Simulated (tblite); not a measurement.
## Frequency calculation, with input and output: C$_{7}$H$_{8}$O$_{3}$P (charge −1)

- system: C$_{7}$H$_{8}$O$_{3}$P, charge −1, SMILES O=[P@]([O-])(c1ccco1)C1CC1
- method: GFN2-xTB harmonic vibrations, gas phase (tblite 0.8.0)

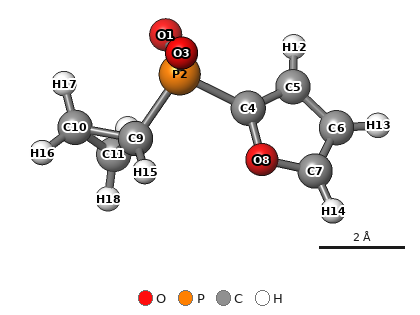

Figure 1. The input geometry (ball-and-stick view, seen at a tilt; atoms are numbered from 1 in the order of the input). Bond lengths as drawn: C–C 1.36 to 1.49 Å, C–H 1.07 to 1.08 Å, C–O 1.34 to 1.35 Å, C–P 1.84 to 1.85 Å and O–P 1.49 Å.

### The input
```
{"job": {"kind": "ir", "xc": "GFN2-xTB", "basis": "xTB"}, "charge": -1, "multiplicity": 1}
O     -0.352626     1.036975    -1.964131
P     -0.326679     1.238610    -0.491830
O     -0.358940     2.620656     0.061283
C      1.159737     0.366972     0.180274
C      2.365337     0.145384    -0.421148
C      3.189936    -0.476830     0.544707
C      2.425553    -0.584647     1.664919
O      1.199548    -0.076705     1.452834
C     -1.607400     0.195263     0.328787
C     -2.912876     0.145987    -0.396104
C     -2.018794    -1.049847    -0.383180
H      2.612106     0.394571    -1.433296
H      4.208062    -0.797661     0.428129
H      2.629535    -0.993856     2.637311
H     -1.618559     0.207963     1.411539
H     -3.835798     0.119556     0.170642
H     -2.967584     0.713311    -1.314739
H     -2.312297    -1.915048     0.199760
H     -1.488064    -1.281402    -1.294950
```

The first line tells a small driver script what to run in tblite; the rest is the geometry in Å.

Launched with:
```bash
OMP_NUM_THREADS=1 python <driver script> task.json out
```

### Output
```
mode    cm-1     km/mol
  1      21.2      1.70
  2      28.3      1.07
  3      81.0      2.56
  4     101.3      0.48
  5     160.8      0.97
  6     180.2      4.67
  7     274.2      1.60
  8     301.5      4.54
  9     314.1      0.89
 10     382.8      5.96
 11     455.1     42.24
 12     545.8    167.31
 13     584.7      1.19
 14     643.9      3.19
 15     671.4    121.69
 16     735.0      6.01
 17     807.2      0.80
 18     814.1      6.75
 19     826.6      5.96
 20     835.7      0.04
 21     858.2      0.23
 22     898.6      5.58
 23     975.8      1.81
 24     981.7      7.78
 25    1005.3     18.80
 26    1030.3     22.48
 27    1055.0      0.32
 28    1063.4      8.74
 29    1080.2     14.40
 30    1099.0    215.12
 31    1104.3      0.33
 32    1117.2     20.80
 33    1157.1      0.73
 34    1181.4     60.18
 35    1210.8     21.43
 36    1212.4      1.24
 37    1245.4    318.27
 38    1340.3      5.61
 39    1366.2     12.07
 40    1424.1      2.67
 41    1452.3     15.98
 42    1479.2      3.38
 43    1560.4      9.20
 44    3022.1     55.93
 45    3024.8     51.89
 46    3038.5    110.09
 47    3071.7     19.07
 48    3085.7     39.12
 49    3124.6     32.49
 50    3141.5     93.44
 51    3178.9     21.93
```

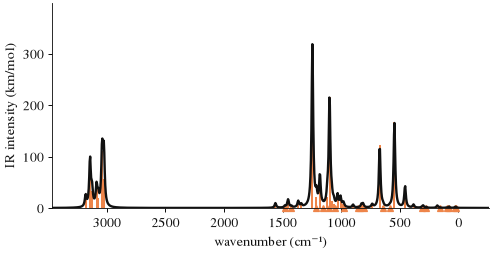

Figure 2. Harmonic infrared spectrum, unscaled: sticks (degenerate modes added up, dark ones marked on the axis) with a Lorentzian envelope of 16 cm⁻¹ full width, scaled to the tallest stick. 51 modes from 21 to 3179 cm⁻¹, none imaginary. The strongest line is at 1245 cm⁻¹ (318 km/mol).

### Summary

```csv
quantity,value
outcome,converged
total energy,−927.4160 eV
zero-point energy,86.2770 kcal/mol
hardware,"1 CPU thread, shared host"
wall time,1.4 s
peak memory,0.18 GiB
```

Hardware used: one thread of Arm Neoverse N1. The machine was shared with other jobs.
